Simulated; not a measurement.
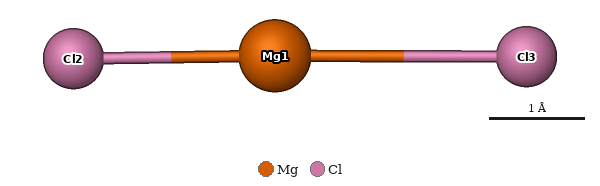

Figure 1. The input geometry (ball-and-stick view, seen at a tilt; atoms are numbered from 1 in the order of the input). Sticks mark near contacts.

# Single-point calculation of MgCl2

MgCl2, computed with HF/STO-3G, RHF.

A bond length was changed on purpose from its optimised value.

**Input file**
```yaml
crystal:
  periodic: [false, false, false]
  atoms:
    - {symbol: Mg, position_ang: [-0.020656, -0.014535, 0.528994]}
    - {symbol: Cl, position_ang: [-0.018656, -0.023885, 2.649654]}
    - {symbol: Cl, position_ang: [0.022170, 0.023290, -2.119290]}
basis:
  gaussian: {orbitals: STO-3G}
magnetization: {spin_polarized: false}
hamiltonian: {xc: hf}
accuracy: high
```

Launched with:
```bash
dft run input.yaml --threads 1 --pin off --max-ram 2610MiB --events-out events.jsonl --progress --plain --runs-dir runs
```

**The program's output**
```
Functional definition: HF
  name "HF"
  exchange = exact_x
  correlation = 0
449 factors; integrals over basis functions are off by at most 8.8e-8 eV
mean field evaluation 1: about -30105.8411 eV, gradient 1.9e1 eV
mean field evaluation 2: about -30105.9197 eV, gradient 2.0e1 eV
mean field evaluation 4: about -30107.7037 eV, gradient 6.0e-1 eV
mean field evaluation 8: about -30107.7180 eV, gradient 1.4e-4 eV
mean field evaluation 16: about -30107.7180 eV, gradient 6.1e-8 eV
mean field -30107.71800578 eV, -1106.4382289683 hartree, gradient 6.1e-8 eV, S^2 0.000000; 0 other end points of the search recorded, 0 dependent functions left out
reference -30107.71800578 eV, -1106.4382289683 hartree; 23, 23 occupied and 4, 4 virtual orbitals, 449 factors
Total energy: -30107.71800578 eV, -1106.4382289683 hartree
```

**Results in brief**

```csv
quantity,value
outcome,converged
total energy,−1106.438229 hartree
basis functions,27
SCF solution under orbital rotations,stable
hardware,"1 thread of Arm Neoverse V1, 24 GiB of memory available, shared host"
peak memory,0.081 GiB
```

The run behind this (3 atoms in its input) needed 0.18 s of wall time on one thread of Arm Neoverse V1. The machine was shared, so the time is rough. The program was a development build.
